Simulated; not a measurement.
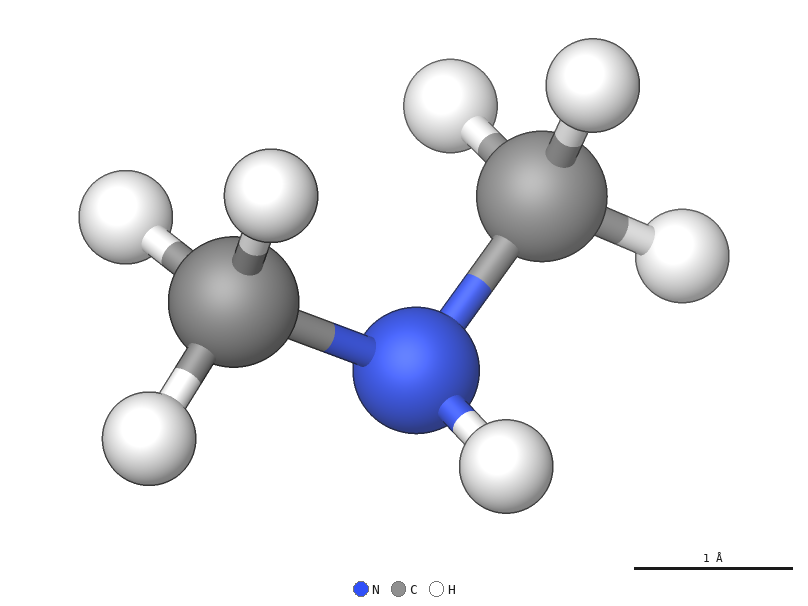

A ball-and-stick model of a molecule. Every bond is drawn as one stick, whatever its order.

Description:

The molecule is C2H7N. This geometry has Cs symmetry. Coordination: 1 N trigonal pyramidal; 2 C tetrahedral.

More results for the same structure follow; atom numbers are the same in all pictures, views and colours differ. Computed geometry: PBE0-D4/def2-TZVP optimisation.

**Shape**

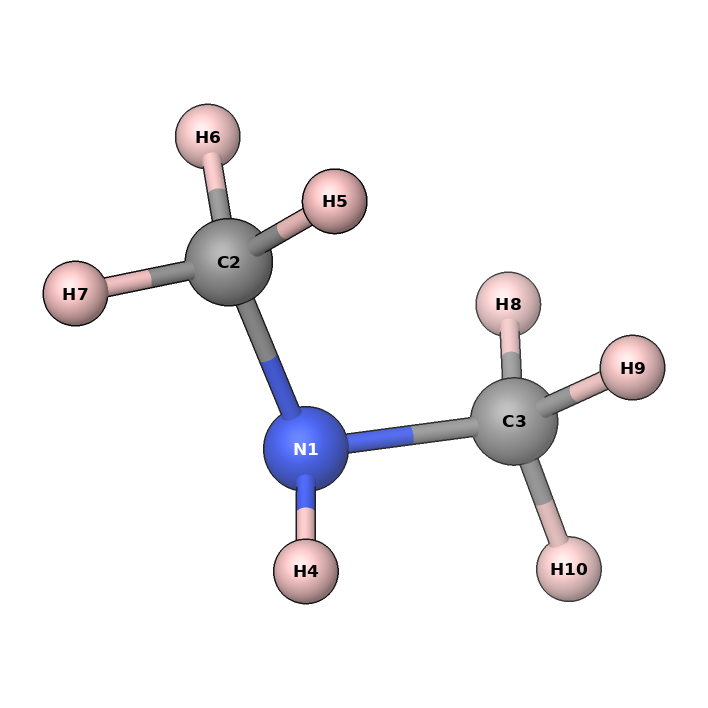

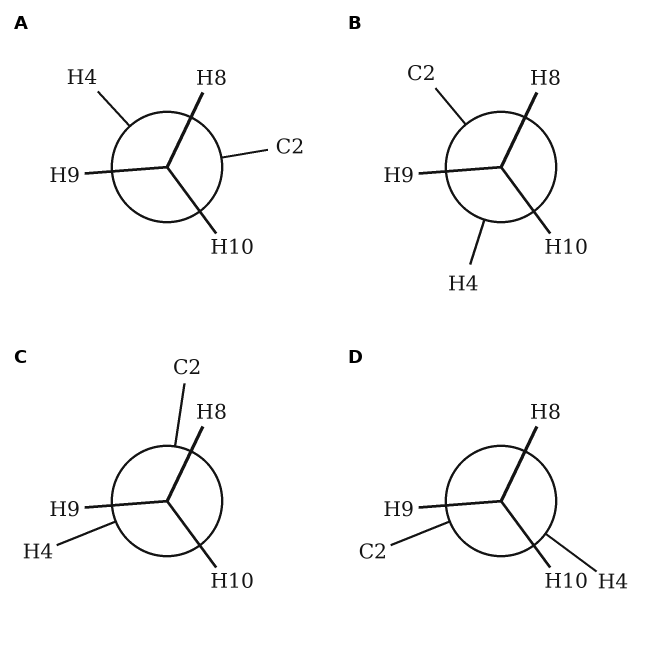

Depth is shown by fading: the farther an atom, the more it takes the colour of the background. Bonds that would overlap in a projection are set slightly apart.

Which Newman projection shows the view along C3–N1, with C3 in front?

Answer. B. The torsion angle H8–C3–N1–C2 is −65°, synclinal (gauche).

**Dipole moment**

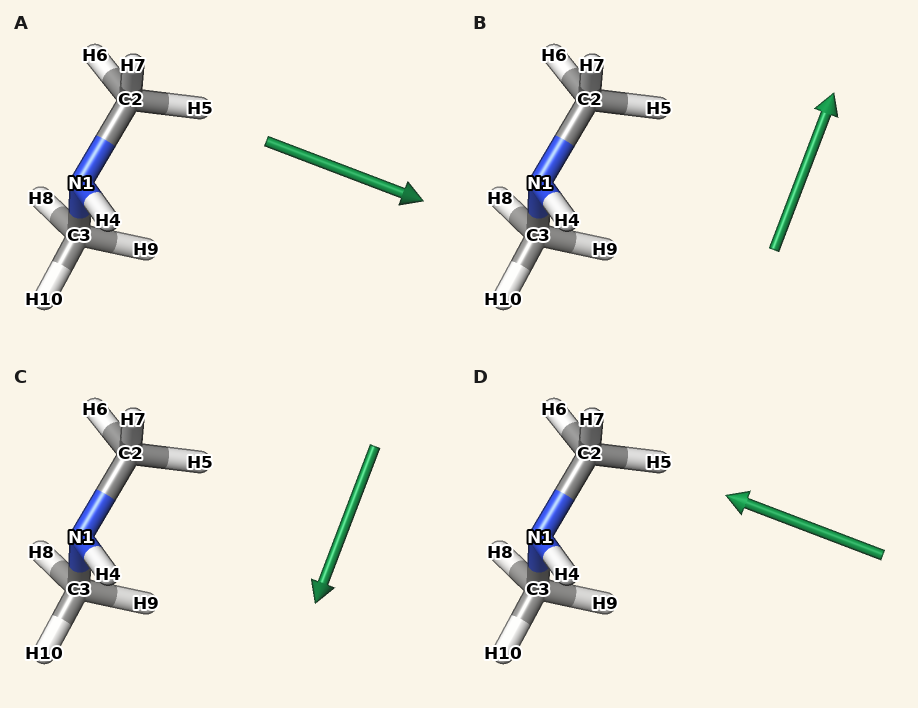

The same molecule four times, each with an arrow. Level of theory: RKS PBE0-D4/def2-TZVP.

Which arrow points along the dipole moment, from the negative to the positive end?

Answer. A. The dipole moment is 0.96 D; it points from the side of H6, H8 to the side of H5, H9 (the outermost atoms at the two ends).

**Thermal motion**

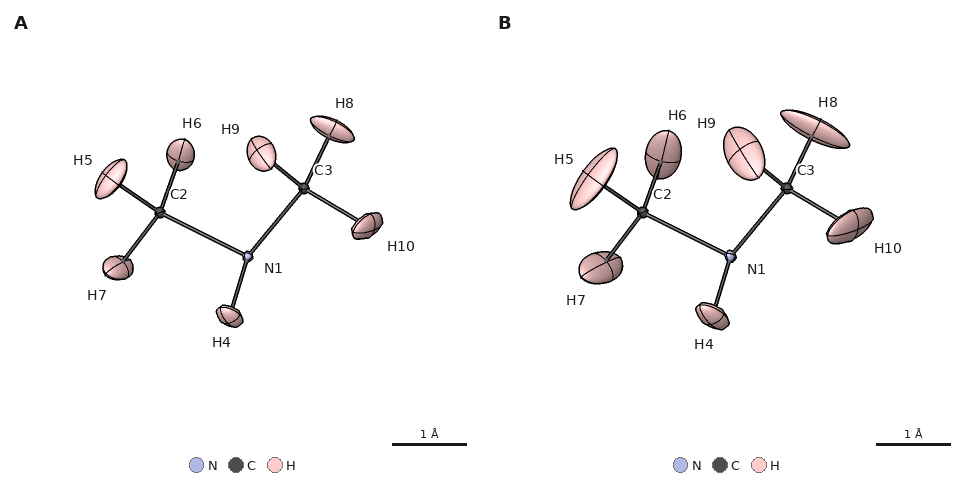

Displacement ellipsoids at the 50 % level, from the internal vibrations of the free molecule (harmonic, no overall translation or rotation; no half-axis is drawn under 0.075 Å). Vibrations computed with RKS PBE0-D4/def2-TZVP. One panel is for 298 K, the other for 900 K.

Which panel is for 900 K?

Answer. B.

How much does the mean-square displacement of H7 grow, and why?

Answer. U_eq goes from 0.0224 to 0.0492 Å², a factor of 2.2. Modes below kT (626 cm⁻¹ at 900 K) grow about in proportion to T, and the lowest lies at 234 cm⁻¹; the mean-square amplitude of a mode is its zero-point value times coth(ħω/2kT), which comes close to 1 only above about 3kT.

**Electronic properties**

Properties computed with RKS PBE0-D4/def2-TZVPP.

What does the calculation give?

- HOMO energy (Kohn–Sham orbital): −6.37 eV
- LUMO energy (Kohn–Sham orbital): 1.23 eV
- HOMO–LUMO gap: 7.59 eV
- dispersion correction: −9.7 kJ/mol

Wall-clock times with 10 atoms in the input: PBE0-D4/def2-TZVPP, 2.1 s; PBE0-D4/def2-TZVP relaxation, 15 s; PBE0-D4/def2-TZVP vibrational analysis, 64 s. They ran on 2 threads of AMD EPYC 7R13. Launch command: `dft run in.yaml --threads 2 --pin off --events-out ev --progress --plain --max-ram 20480MiB --backend cpu`. The times give a sense of scale, and aren't a controlled comparison. The hosts were shared, so the times are rough. The program was a development build.
